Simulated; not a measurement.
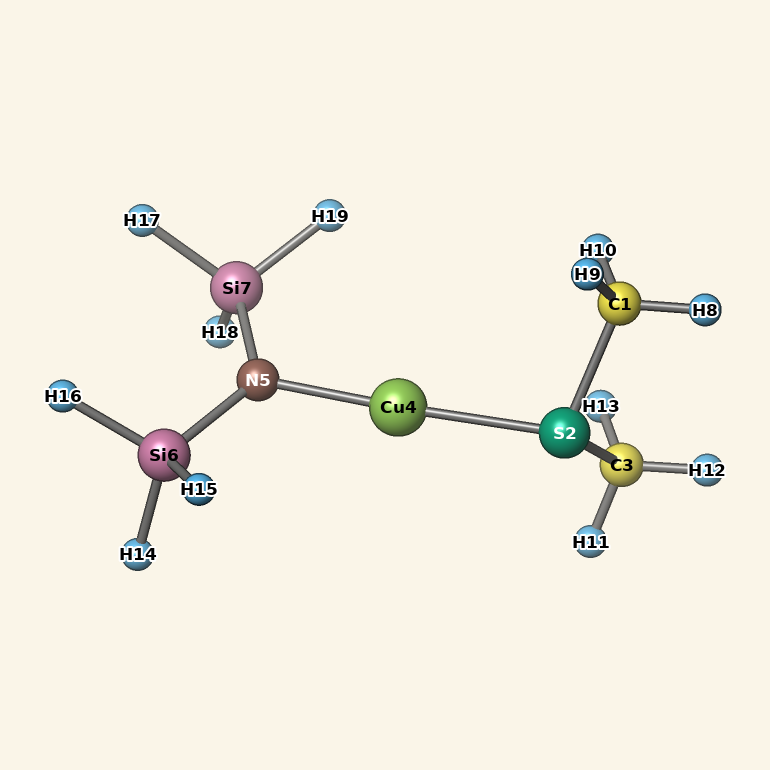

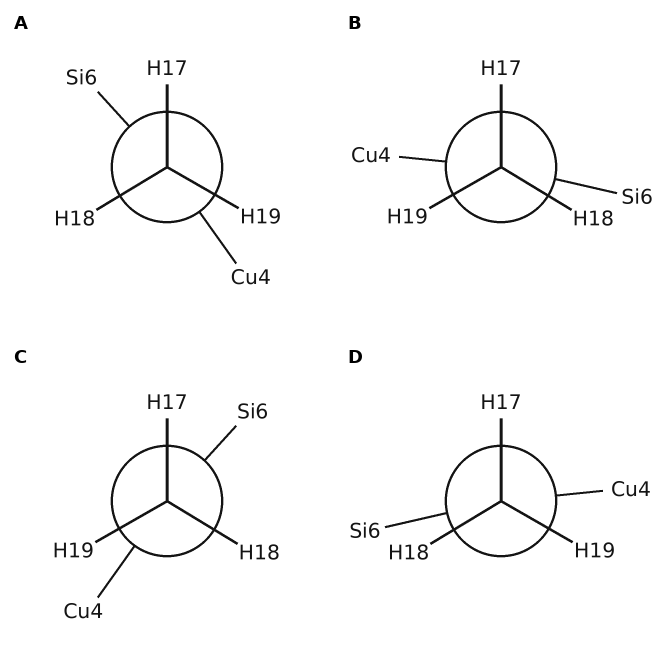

Depth is shown by fading: the farther an atom, the more it takes the colour of the background. Bonds that would overlap in a projection are set slightly apart. Charge 0, singlet. Computed geometry: PBE0-D4/def2-TZVP optimisation. No frequency run is at hand to confirm it as a minimum.

Question: Which Newman projection shows the view along Si7–N5, with Si7 in front?

Answer: C. The torsion angle H17–Si7–N5–Cu4 is −144°, anticlinal.

The PBE0-D4/def2-TZVP relaxation behind this needed 2.7 min of wall time on one NVIDIA H100 GPU, with 2 threads (processor not recorded). Shared GPU; development build.
